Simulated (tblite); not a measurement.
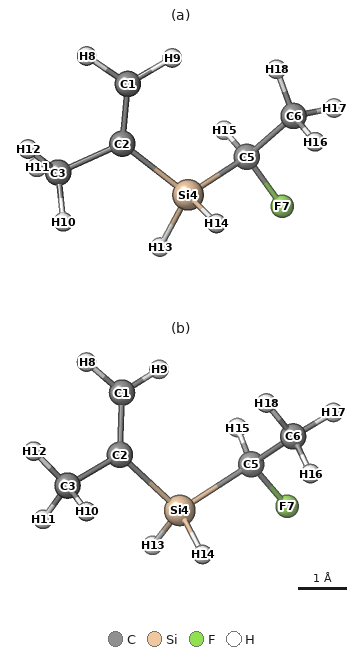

The structure of C5H11FSi before (top) and after (bottom) a relaxation, at one scale.

The picture is a ball-and-stick view, seen at a tilt.

These are results of tblite 0.8.0, GFN2-xTB geometry optimisation, gas phase, not measurements. 

Q: Summarise the run.

A: The energy falls by 40.1 kJ/mol in 178 geometry steps. H10 moves most after the best rigid fit: 1.23 Å. By element the largest moves are H 1.23 Å, C 0.63 Å, Si 0.48 Å, F 0.37 Å. Among the contacts that change: Si4–C5 1.847 → 1.923 Å, C2–Si4 1.833 → 1.890 Å, C6–H16 1.127 → 1.087 Å, C3–H11 1.121 → 1.088 Å. Among the angles between lasting bonds that change: H10–C3–H11 113.7° → 107.4°, C5–C6–H18 115.0° → 109.6°, C5–Si4–H14 112.8° → 107.8°. Among other motions, groups turn about C2–Si4 by about 45°, C2–C3 by about 30°. Cost: 2.1 s on 1 thread of Arm Neoverse N1, on a shared host.
